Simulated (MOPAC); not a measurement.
# Run report: C2H7NSi (charge +1), geometry relaxation (part 1 of 2)

System: C2H7NSi, charge +1, multiplicity 2.
Method: PM7-HH, unrestricted, dispersion built in (MOPAC 23.2.5).

The geometry was optimised with PM7-HH.

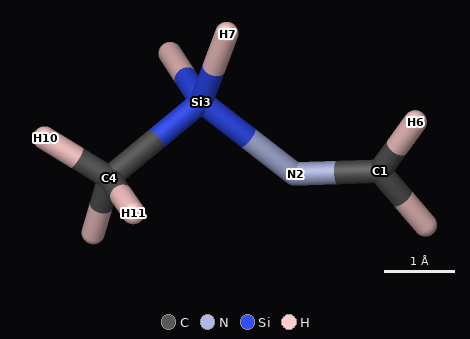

The structure as given in the input (stick view, seen at a tilt; atoms are numbered from 1 in the order of the input). Bond lengths as drawn: C–H 1.10 to 1.13 Å, C–N 1.27 Å, C–Si 1.85 Å, H–Si 1.46 Å and N–Si 1.78 Å.

### Key numbers

- outcome: converged
- total energy: −22.785103 hartree
- dispersion energy: −0.000771 hartree
- heat of formation: 184.40 kcal/mol
- basis functions: 28
- largest force: 0.002 eV/Å
- ⟨S²⟩: 0.784
- hardware: 1 thread of Intel Xeon @ 2.50GHz (Skylake/Cascade Lake), 192 GiB of memory available, shared host
- wall time: 0.59 s
- peak memory: 0.072 GiB

Notes on the run: HEAT OF FORMATION IS ESSENTIALLY STATIONARY. MOPAC's energies along a path are heats of formation.

### The input (input.mop)
```
DISP CYCLES=300 GNORM=0.05 CHARGE=1 PM7-HH THREADS=1 AUX(PRECISION=6)
PM7-HH optimise

C -0.788339 1 2.093257 1 0.381789 1
N -0.707714 1 1.008831 1 -0.279843 1
Si -0.367665 1 -0.648848 1 0.274597 1
C 1.053510 1 -1.284638 1 -0.730097 1
H -0.999988 1 3.022331 1 -0.189297 1
H -0.678651 1 2.248930 1 1.468351 1
H -0.040658 1 -0.735528 1 1.693105 1
H -1.576019 1 -1.424976 1 0.019271 1
H 0.814203 1 -1.154906 1 -1.821932 1
H 1.246937 1 -2.369408 1 -0.528137 1
H 1.984052 1 -0.701235 1 -0.500578 1
```

Launch command:
```bash
mopac input.mop
```

### Log
```
MOPAC v23.2.5
PM7-HH CALCULATION RESULTS

 *  PM7        - The PM7 Hamiltonian to be used
 *
 *
 *
 *                 CHARGE ON SYSTEM = +1
 *
 *
 *
 *  THREADS=1  - MULTI-THREADING NOT USED
 *  CYCLES=    - DO A MAXIMUM OF 300 STEPS
 *  GNORM      - EXIT WHEN GRADIENT NORM DROPS BELOW 0.050
 *  AUX        - OUTPUT AUXILIARY INFORMATION
 *  DISP       - PRINT DISPERSION AND HYDROGEN BOND ENERGIES
DISP CYCLES=300 GNORM=0.05 CHARGE=1 PM7-HH THREADS=1 AUX(PRECISION=6)
 PM7-HH optimise

   ATOM   CHEMICAL          X               Y               Z
  NUMBER   SYMBOL      (ANGSTROMS)     (ANGSTROMS)     (ANGSTROMS)

     1       C         -0.78833900  *   2.09325700  *   0.38178900  *
     2       N         -0.70771400  *   1.00883100  *  -0.27984300  *
     3      Si         -0.36766500  *  -0.64884800  *   0.27459700  *
     4       C          1.05351000  *  -1.28463800  *  -0.73009700  *
     5       H         -0.99998800  *   3.02233100  *  -0.18929700  *
     6       H         -0.67865100  *   2.24893000  *   1.46835100  *
     7       H         -0.04065800  *  -0.73552800  *   1.69310500  *
     8       H         -1.57601900  *  -1.42497600  *   0.01927100  *
     9       H          0.81420300  *  -1.15490600  *  -1.82193200  *
    10       H          1.24693700  *  -2.36940800  *  -0.52813700  *
    11       H          1.98405200  *  -0.70123500  *  -0.50057800  *

          CARTESIAN COORDINATES

    NO.       ATOM           X           Y           Z

     1         C         -0.7883      2.0933      0.3818
     2         N         -0.7077      1.0088     -0.2798
     3        Si         -0.3677     -0.6488      0.2746
     4         C          1.0535     -1.2846     -0.7301
     5         H         -1.0000      3.0223     -0.1893
     6         H         -0.6787      2.2489      1.4684
     7         H         -0.0407     -0.7355      1.6931
     8         H         -1.5760     -1.4250      0.0193
     9         H          0.8142     -1.1549     -1.8219
    10         H          1.2469     -2.3694     -0.5281
    11         H          1.9841     -0.7012     -0.5006

           Empirical Formula: C2 H7 N Si  =    11 atoms

      MOLECULAR POINT GROUP   :   C1

          UHF CALCULATION, NO. OF ALPHA ELECTRONS =   12
                           NO. OF BETA  ELECTRONS =   11

          Geometry optimization using EF

          DIAGONAL MATRIX USED AS START HESSIAN
```

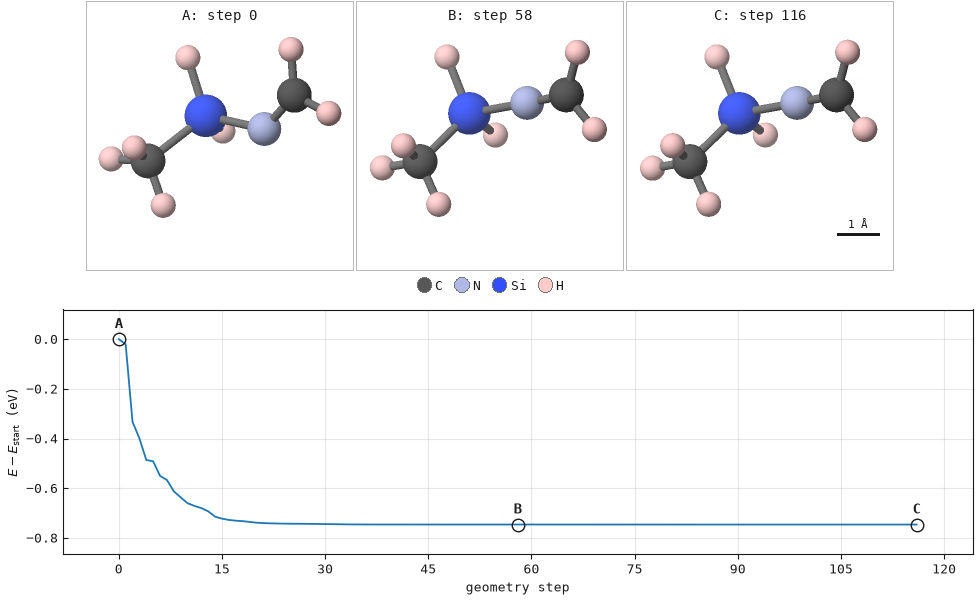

Frames of the relaxation (ball-and-stick view, seen at a tilt) above the curves, on which the letters mark them (steps are counted from 0).

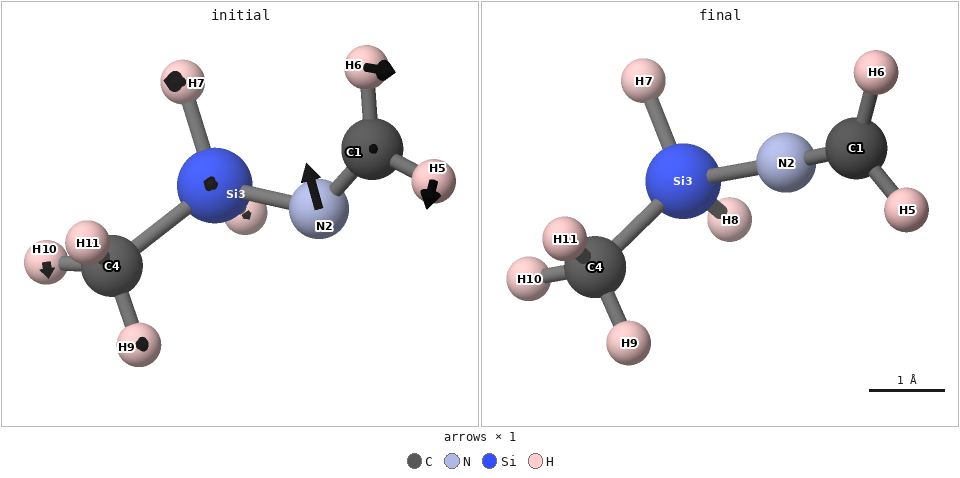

Before (left) and after (right) the relaxation, at one scale (ball-and-stick view, seen at a tilt). The black arrows give the displacements, at true length. The energy falls by 0.746 eV in 116 geometry steps. The largest force component goes from 3.1 to 0.0016 eV/Å. The atom that moves furthest after the best rigid fit is N2 (0.65 Å). By element the largest moves are N 0.65 Å, H 0.57 Å, Si 0.22 Å, C 0.09 Å. Distances before and after: N2–Si3 1.781 → 1.818 Å, Si3–C4 1.853 → 1.818 Å, C1–N2 1.273 → 1.241 Å, C1–H6 1.103 → 1.131 Å. Among the angles that change: C1–N2–Si3 130.0° → 179.0°, N2–Si3–H7 113.6° → 103.1°, N2–C1–H5 117.2° → 123.1°. (Atoms are counted from 1 in the order of the input.)

```
 CYCLE:     1 TIME:   0.008 TIME LEFT:  2.00D  GRAD.:   126.055 HEAT:  201.6139
 CYCLE:     2 TIME:   0.012 TIME LEFT:  2.00D  GRAD.:   234.297 HEAT:  201.1427
 CYCLE:     3 TIME:   0.004 TIME LEFT:  2.00D  GRAD.:    64.097 HEAT:  193.9301
 CYCLE:     4 TIME:   0.008 TIME LEFT:  2.00D  GRAD.:    66.788 HEAT:  192.4054
 CYCLE:     5 TIME:   0.004 TIME LEFT:  2.00D  GRAD.:    38.292 HEAT:  190.3974
 CYCLE:     6 TIME:   0.004 TIME LEFT:  2.00D  GRAD.:    51.714 HEAT:  190.2727
 CYCLE:     7 TIME:   0.008 TIME LEFT:  2.00D  GRAD.:    34.971 HEAT:  188.9183
 CYCLE:     8 TIME:   0.004 TIME LEFT:  2.00D  GRAD.:    42.250 HEAT:  188.5376
 CYCLE:     9 TIME:   0.004 TIME LEFT:  2.00D  GRAD.:    23.960 HEAT:  187.4860
 CYCLE:    10 TIME:   0.008 TIME LEFT:  2.00D  GRAD.:    24.326 HEAT:  186.9282
[... 97 lines of further cycles ...]
 CYCLE:   108 TIME:   0.004 TIME LEFT:  2.00D  GRAD.:     0.067 HEAT:  184.3992
 CYCLE:   109 TIME:   0.004 TIME LEFT:  2.00D  GRAD.:     0.091 HEAT:  184.3992
 CYCLE:   110 TIME:   0.004 TIME LEFT:  2.00D  GRAD.:     0.072 HEAT:  184.3992
 CYCLE:   111 TIME:   0.004 TIME LEFT:  2.00D  GRAD.:     0.069 HEAT:  184.3992
 CYCLE:   112 TIME:   0.004 TIME LEFT:  2.00D  GRAD.:     0.069 HEAT:  184.3992
 CYCLE:   113 TIME:   0.004 TIME LEFT:  2.00D  GRAD.:     0.070 HEAT:  184.3992
 CYCLE:   114 TIME:   0.004 TIME LEFT:  2.00D  GRAD.:     0.072 HEAT:  184.3992
 CYCLE:   115 TIME:   0.004 TIME LEFT:  2.00D  GRAD.:     0.069 HEAT:  184.3992
 CYCLE:   116 TIME:   0.004 TIME LEFT:  2.00D  GRAD.:     0.068 HEAT:  184.3992
 CYCLE:   117 TIME:   0.004 TIME LEFT:  2.00D  GRAD.:     0.068 HEAT:  184.3992

 HEAT OF FORMATION IS ESSENTIALLY STATIONARY

 -------------------------------------------------------------------------------
 DISP CYCLES=300 GNORM=0.05 CHARGE=1 PM7-HH THREADS=1 AUX(PRECISION=6)
 PM7-HH optimise

     GEOMETRY OPTIMISED USING EIGENVECTOR FOLLOWING (EF).
     SCF FIELD WAS ACHIEVED

                              PM7-HH CALCULATION

          FINAL HEAT OF FORMATION =        184.39922 KCAL/MOL =     771.52633 KJ/MOL

          TOTAL ENERGY            =     -14297.86771 KCAL/MOL = ELECTRONIC ENERGY + CORE-CORE REPULSION
          ENERGY OF ATOMS         =      14476.88007 KCAL/MOL
                              SUM =        179.01236 KCAL/MOL
          DISPERSION ENERGY       =         -0.48406 KCAL/MOL
          H - H CORRECTION ENERGY =          5.87092 KCAL/MOL
                              SUM =        184.39922 KCAL/MOL = FINAL HEAT OF FORMATION

          TOTAL ENERGY            =       -620.01423 EV
          ELECTRONIC ENERGY       =      -2001.30612 EV
          CORE-CORE REPULSION     =       1381.29190 EV
          COSMO AREA              =        126.61 SQUARE ANGSTROMS
          COSMO VOLUME            =        113.28 CUBIC ANGSTROMS

          GRADIENT NORM           =          0.06797          =       0.02049 PER ATOM
          IONIZATION POTENTIAL    =         16.409694 EV
          ALPHA SOMO LUMO (EV)    =        -16.410 -5.813
          BETA  SOMO LUMO (EV)    =        -16.697 -6.889
          NO. OF ALPHA ELECTRONS  =         12
          NO. OF BETA  ELECTRONS  =         11
          MOLECULAR WEIGHT        =         73.1695         POINT GROUP:  C1

          MOLECULAR DIMENSIONS (Angstroms)

            Atom       Atom       Distance
            H    10    H     6     5.89278
            H     8    H    11     3.62799
            H     7    H     5     3.56152

          SCF CALCULATIONS        =        122

          WALL-CLOCK TIME         =      0.551 SECONDS
          COMPUTATION TIME        =      0.542 SECONDS

   ATOM   CHEMICAL          X               Y               Z
  NUMBER   SYMBOL      (ANGSTROMS)     (ANGSTROMS)     (ANGSTROMS)

     1       C         -0.80017909  *   2.21690737  *   0.23912763  *
     2       N         -0.62529771  *   0.98867683  *   0.24062003  *
     3      Si         -0.37382497  *  -0.81191064  *   0.27501342  *
     4       C          1.04284508  *  -1.22445866  *  -0.78669386  *
     5       H         -1.02390063  *   2.80760263  *  -0.69870380  *
     6       H         -0.75226674  *   2.84895116  *   1.17610041  *
     7       H         -0.13592247  *  -1.08613676  *   1.69453165  *
     8       H         -1.64056055  *  -1.36969643  *  -0.20116813  *
     9       H          0.86395805  *  -0.95089760  *  -1.86885704  *
    10       H          1.24506845  *  -2.34377625  *  -0.76582940  *
    11       H          1.99646990  *  -0.71953232  *  -0.44984503  *

                             CARTESIAN COORDINATES

   1    C       -0.800179088     2.216907367     0.239127625
   2    N       -0.625297712     0.988676826     0.240620029
   3   Si       -0.373824968    -0.811910643     0.275013422
   4    C        1.042845082    -1.224458665    -0.786693855
   5    H       -1.023900628     2.807602634    -0.698703803
   6    H       -0.752266745     2.848951161     1.176100412
   7    H       -0.135922473    -1.086136763     1.694531648
   8    H       -1.640560550    -1.369696431    -0.201168129
   9    H        0.863958049    -0.950897595    -1.868857038
  10    H        1.245068454    -2.343776247    -0.765829397
  11    H        1.996469904    -0.719532315    -0.449845032

           Empirical Formula: C2 H7 N Si  =    11 atoms

      MOLECULAR POINT GROUP   :   C1

          ALPHA EIGENVALUES
 -42.69928 -29.99519 -28.46693 -23.22310 -23.00742 -20.48279 -19.87217 -18.81985
 -17.95339 -17.54177 -16.79259 -16.40969  -5.81284  -5.04129  -2.84861  -2.20311
  -1.25509  -1.20284  -1.04646   1.20286   1.24793   2.36322   2.49908  16.75862
  16.80374  17.42098  17.78493  18.02950
```
